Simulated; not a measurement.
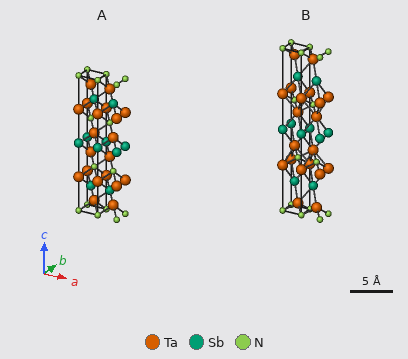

Two geometries of solid Ta$_{2}$SbN (a generated structure, set up in R-3m) (coarse preliminary run), drawn at one scale. One is the start of a relaxation, the other its converged end. The picture is a ball-and-stick view of the conventional cell (3 times the calculation's cell), repeated 2 × 1 × 1 with one cell outlined, seen slightly off an axis. Lengths and directions refer to the drawn axes.

Theory: DFT PBE, scalar-relativistic, plane waves, PAW. Settings: plane-wave cutoff 420 eV; k-point mesh 9 × 9 × 9; occupations gaussian; smearing width 0.1 eV; no spin polarisation; cell and atoms relaxed; force threshold 0.05 eV/Å; at most 80 steps.

Question: Which geometry has the lower energy?

Answer: Structure B is the relaxed one. The largest moves relative to the cell, 0.60 Å, are those of Ta atoms. Sb and N stay in place. Cell: a = b 3.386 → 3.319 Å (−2.0 %), c 16.590 → 19.923 Å (+20.1 %). Volume +15.4 %. Some distances before and after: Ta–Ta 3.386 → 4.909 Å, Sb–Ta 2.395 → 2.963 Å, Ta–Ta 3.386 → 2.858 Å, N–Ta 2.395 → 2.190 Å. Among the angles between lasting bonds that change: Sb–Ta–Sb 90.0° → 68.1°, Ta–Sb–Ta 90.0° → 111.9°, Ta–Sb–Ta 90.0° → 68.1°. The space group stays R-3m (No. 166). The energy falls by 2081 meV per atom in 11 accepted moves (14 points after the start). The largest force component goes from 10 to 0.002 eV/Å. Pressure: 68.71 GPa at the start and −0.05 GPa at the end. The line search rejected the trial step at point 7 of the run. At 2 points the geometry stayed and the basis and grid were re-selected for the new cell (energy shift of 14.5 meV per atom at most each time).

Time and hardware: the PBE cell relaxation behind this (4 atoms in its input) took 44 s of wall time on one thread (processor not recorded). The program was a development build.
